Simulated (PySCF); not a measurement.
**Run report: C₈H₁₂ClGaN₄, NMR shielding calculation**

- system: C₈H₁₂ClGaN₄
- method: GIAO PBE0/pcSseg-1 NMR shielding, non-relativistic, gas phase (PySCF 2.14.0)

The geometry comes from this level: GFN2-xTB. Figures and captions count atoms from 1; the log counts them from 0 in places.

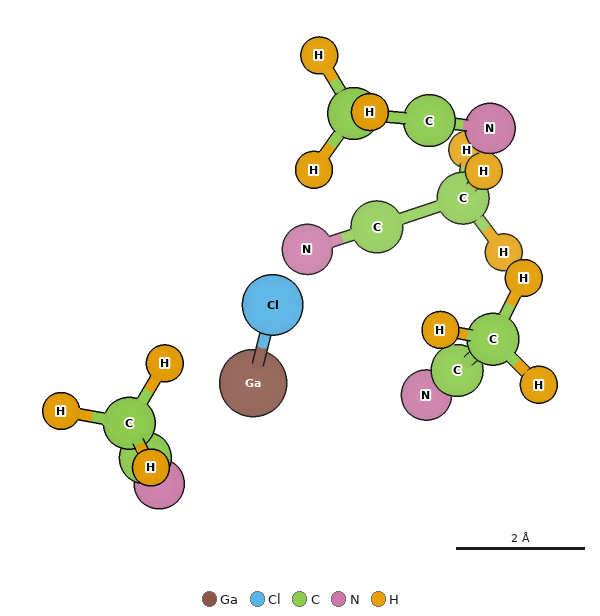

Fig. 1: The input geometry (ball-and-stick view, seen at a tilt). Sticks mark near contacts. Bond lengths as drawn: Cl–Ga 2.38 Å, C–C 1.42 to 1.43 Å, C–H 1.09 to 1.10 Å and C–N 1.15 Å.

**Input file**
```
{"job": {"kind": "nmr", "xc": "PBE0", "basis": "pcSseg-1"}, "charge": 0, "multiplicity": 1, "parts": [{"atoms": "0-1", "charge": 0, "multiplicity": 1}, {"atoms": "2-7", "charge": 0, "multiplicity": 1}, {"atoms": "8-13", "charge": 0, "multiplicity": 1}, {"atoms": "14-19", "charge": 0, "multiplicity": 1}, {"atoms": "20-25", "charge": 0, "multiplicity": 1}]}
Ga    -1.459164     1.249325     1.158819
Cl    -0.838880    -1.032549     1.385870
C     -0.573162    -3.729284    -0.628837
C     -1.827282    -3.542878    -1.276503
N     -2.848388    -3.375154    -1.771498
H     -0.419145    -2.879883     0.050614
H     -0.584906    -4.654645    -0.055336
H      0.226171    -3.768589    -1.366931
C     -3.493501    -0.388353    -2.648969
C     -2.448152     0.275880    -1.936544
N     -1.604208     0.817870    -1.379042
H     -3.394146    -0.195795    -3.717494
H     -3.423411    -1.462554    -2.463288
H     -4.455295    -0.024449    -2.290063
C      0.775238    -0.662077     4.434294
C      0.076210     0.508529     4.001795
N     -0.487705     1.434172     3.622991
H      0.676716    -1.412413     3.645570
H      1.828129    -0.428158     4.591487
H      0.340056    -1.039797     5.357512
C     -4.088364    -2.317585     1.197508
C     -4.024882    -0.913341     0.949215
N     -3.942129     0.214695     0.756087
H     -4.163542    -2.849866     0.249922
H     -3.159510    -2.604216     1.691188
H     -4.941369    -2.554150     1.830545
```

The first line tells a small driver script what to run in PySCF; the rest is the geometry in Å.

Run on 1 CPU thread, shared host.

Command:
```bash
OMP_NUM_THREADS=1 python <driver script> task.json out
```

**The program's output**
```
coarse grid: 105320 points
cycle   1  E = -2914.6343258163  dE =  6.576e-01  |g| = 1.136e+00  |ddm| = 4.562e+00
cycle   2  E = -2914.2262633238  dE =  4.081e-01  |g| = 1.806e+00  |ddm| = 2.005e+00
cycle   3  E = -2914.7867080487  dE = -5.604e-01  |g| = 4.627e-01  |ddm| = 1.309e+00
cycle   4  E = -2914.8289404968  dE = -4.223e-02  |g| = 9.216e-02  |ddm| = 3.475e-01
cycle   5  E = -2914.8301803334  dE = -1.240e-03  |g| = 2.749e-02  |ddm| = 8.860e-02
cycle   6  E = -2914.8303119501  dE = -1.316e-04  |g| = 1.259e-02  |ddm| = 2.266e-02
cycle   7  E = -2914.8303432942  dE = -3.134e-05  |g| = 2.916e-03  |ddm| = 8.802e-03
cycle   8  E = -2914.8303450689  dE = -1.775e-06  |g| = 5.021e-04  |ddm| = 2.178e-03
final grid: 223136 points
cycle   9  E = -2914.8303854910  dE =  1.012e-07  |g| = 1.035e-03  |ddm| = 2.215e-03
cycle  10  E = -2914.8303844587  dE =  1.032e-06  |g| = 2.423e-03  |ddm| = 2.109e-03
cycle  11  E = -2914.8303857267  dE = -1.268e-06  |g| = 1.375e-04  |ddm| = 1.452e-03
cycle  12  E = -2914.8303857310  dE = -4.291e-09  |g| = 1.875e-05  |ddm| = 1.068e-04
cycle  13  E = -2914.8303857310  dE = -4.184e-11  |g| = 1.194e-05  |ddm| = 1.829e-05
converged SCF energy = -2914.8303857310

GIAO shielding tensors (ppm)
atom      isotropic    diamagn.    paramagn.     s11        s22        s33       span
  0 Ga    2084.133    2645.975    -561.842   1840.159   1970.014   2442.227    602.068
  1 Cl     805.285    1164.972    -359.686    614.648    804.748    996.460    381.812
  2 C      184.734     255.212     -70.478    174.219    182.747    197.235     23.016
  3 C       55.847     269.869    -214.022    -58.598    -53.988    280.129    338.727
  4 N      -16.344     342.269    -358.613   -181.144   -176.352    308.466    489.610
  5 H       26.223      39.556     -13.332     16.679     21.763     40.228     23.549
  6 H       30.045      27.865       2.180     26.204     27.139     36.793     10.589
  7 H       29.879      32.897      -3.017     25.470     27.122     37.046     11.576
  8 C      183.536     257.591     -74.055    174.349    178.255    198.005     23.656
  9 C       55.966     277.307    -221.341    -54.010    -47.205    269.112    323.122
 10 N      -13.583     344.919    -358.502   -177.432   -170.656    307.339    484.772
 11 H       29.849      29.425       0.424     24.915     26.798     37.833     12.918
 12 H       27.369      36.666      -9.297     20.467     24.987     36.652     16.185
 13 H       29.666      29.725      -0.059     25.183     28.337     35.477     10.294
 14 C      181.726     254.085     -72.360    166.766    180.108    198.303     31.537
 15 C       53.008     269.574    -216.566    -53.077    -48.358    260.459    313.537
 16 N      -19.490     340.622    -360.112   -188.440   -168.705    298.675    487.115
 17 H       28.874      37.497      -8.622     22.803     28.734     35.086     12.283
 18 H       29.734      29.446       0.288     25.051     26.776     37.375     12.324
 19 H       29.807      25.134       4.673     25.476     26.809     37.137     11.661
 20 C      181.136     256.764     -75.628    169.012    179.026    195.371     26.359
 21 C       54.422     273.744    -219.322    -56.643    -52.976    272.885    329.528
 22 N      -16.961     341.791    -358.752   -184.277   -163.656    297.050    481.328
 23 H       28.592      33.327      -4.735     23.439     26.820     35.518     12.079
 24 H       29.374      38.941      -9.566     25.189     29.172     33.761      8.572
 25 H       29.850      24.485       5.365     24.621     26.846     38.082     13.461

== part 1 alone, relaxed ==
coarse grid: 13736 points
cycle   1  E = -2384.4105839529  dE = -5.341e-01  |g| = 9.089e-01  |ddm| = 1.319e+00
cycle   2  E = -2384.3105694715  dE =  1.000e-01  |g| = 1.136e+00  |ddm| = 1.314e+00
cycle   3  E = -2384.4874396372  dE = -1.769e-01  |g| = 1.109e-01  |ddm| = 8.821e-01
cycle   4  E = -2384.4905021363  dE = -3.062e-03  |g| = 4.057e-02  |ddm| = 1.561e-01
cycle   5  E = -2384.4908379269  dE = -3.358e-04  |g| = 3.576e-03  |ddm| = 3.705e-02
cycle   6  E = -2384.4908397395  dE = -1.813e-06  |g| = 7.851e-04  |ddm| = 4.605e-03
final grid: 25040 points
cycle   7  E = -2384.4908615624  dE = -9.379e-08  |g| = 6.284e-04  |ddm| = 1.379e-03
cycle   8  E = -2384.4908615890  dE = -2.658e-08  |g| = 6.076e-04  |ddm| = 1.157e-03
cycle   9  E = -2384.4908616512  dE = -6.224e-08  |g| = 9.908e-05  |ddm| = 5.197e-04
cycle  10  E = -2384.4908616522  dE = -1.010e-09  |g| = 4.550e-06  |ddm| = 4.563e-05
cycle  11  E = -2384.4908616522  dE = -1.000e-11  |g| = 3.069e-06  |ddm| = 9.152e-06
converged SCF energy = -2384.4908616522

GIAO shielding tensors (ppm)
atom      isotropic    diamagn.    paramagn.     s11        s22        s33       span
  0 Ga    1662.976    2636.840    -973.864   1173.199   1173.208   2642.520   1469.321
  1 Cl     481.548    1149.188    -667.640    145.377    145.386   1153.880   1008.504

== part 2 alone, relaxed ==
coarse grid: 5096 points
cycle   1  E = -132.5190688745  dE =  2.821e-01  |g| = 4.011e-01  |ddm| = 2.136e+00
cycle   2  E = -132.3929942948  dE =  1.261e-01  |g| = 8.651e-01  |ddm| = 1.013e+00
cycle   3  E = -132.5592521340  dE = -1.663e-01  |g| = 7.313e-02  |ddm| = 6.487e-01
cycle   4  E = -132.5604789716  dE = -1.227e-03  |g| = 2.292e-02  |ddm| = 6.606e-02
cycle   5  E = -132.5606004040  dE = -1.214e-04  |g| = 3.749e-03  |ddm| = 1.823e-02
cycle   6  E = -132.5606036540  dE = -3.250e-06  |g| = 7.322e-04  |ddm| = 3.119e-03
final grid: 49528 points
cycle   7  E = -132.5768126815  dE = -1.170e-05  |g| = 4.659e-03  |ddm| = 1.372e-02
cycle   8  E = -132.5768130907  dE = -4.093e-07  |g| = 4.527e-03  |ddm| = 6.397e-03
cycle   9  E = -132.5768180020  dE = -4.911e-06  |g| = 4.362e-04  |ddm| = 2.922e-03
cycle  10  E = -132.5768180363  dE = -3.433e-08  |g| = 2.081e-04  |ddm| = 4.189e-04
cycle  11  E = -132.5768180449  dE = -8.546e-09  |g| = 4.520e-05  |ddm| = 1.371e-04
cycle  12  E = -132.5768180454  dE = -4.779e-10  |g| = 4.066e-06  |ddm| = 3.018e-05
converged SCF energy = -132.5768180454

GIAO shielding tensors (ppm)
atom      isotropic    diamagn.    paramagn.     s11        s22        s33       span
  0 C      186.267     249.546     -63.279    179.860    179.866    199.074     19.214
  1 C       66.783     260.820    -194.037    -45.926    -45.924    292.200    338.126
  2 N      -31.956     339.801    -371.757   -203.528   -203.517    311.178    514.706
  3 H       29.796      28.302       1.493     25.203     27.740     36.444     11.241
  4 H       29.796      28.301       1.494     25.203     27.739     36.444     11.241
  5 H       29.795      28.302       1.494     25.203     27.740     36.444     11.242
```

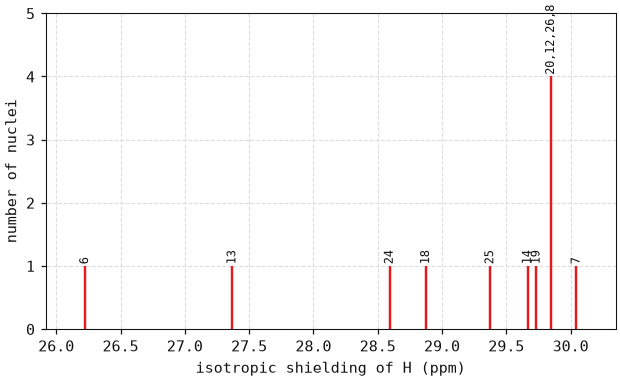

Fig. 2: Isotropic shieldings of the hydrogen nuclei in this fixed geometry, labelled by atom number; shielding grows to the right, so chemical shift grows to the left. The least shielded is H6 (26.2 ppm), the most shielded H7 (30.0 ppm).

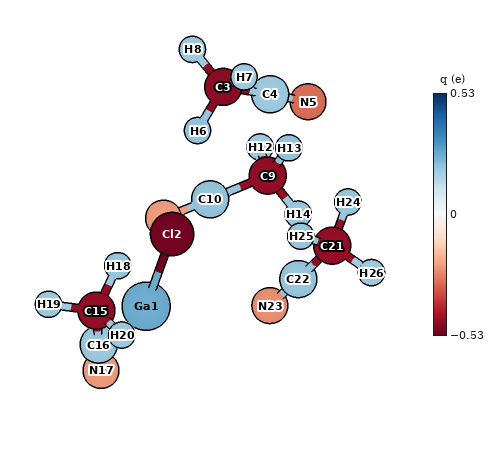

Fig. 3: IAO charges, as the colour of each atom (ball-and-stick view, seen at a tilt; atoms are numbered from 1 in the order of the input). By element: Ga +0.26, Cl −0.51, C −0.47 to +0.20, N −0.30 to −0.22 and H +0.19 to +0.21 e.

**Key numbers**

| quantity | value |
| --- | --- |
| outcome | converged |
| total energy | −2914.830386 hartree |
| HOMO | −5.79 eV |
| LUMO | −0.20 eV |
| dipole moment | 5.64 D |
| isotropic shielding, Ga | 2084.1 ppm |
| isotropic shielding, Cl | 805.3 ppm |
| isotropic shielding, C | 53.0 to 184.7 ppm |
| isotropic shielding, N | −19.5 to −13.6 ppm |
| isotropic shielding, H | 26.2 to 30.0 ppm |
| wall time | 2.4 min |
| peak memory | 1.9 GiB |

**Notes**

Spin–orbit coupling is left out, which matters for the heavy atoms.

Hardware: one thread of Arm Neoverse V1. The machine was shared with other jobs.
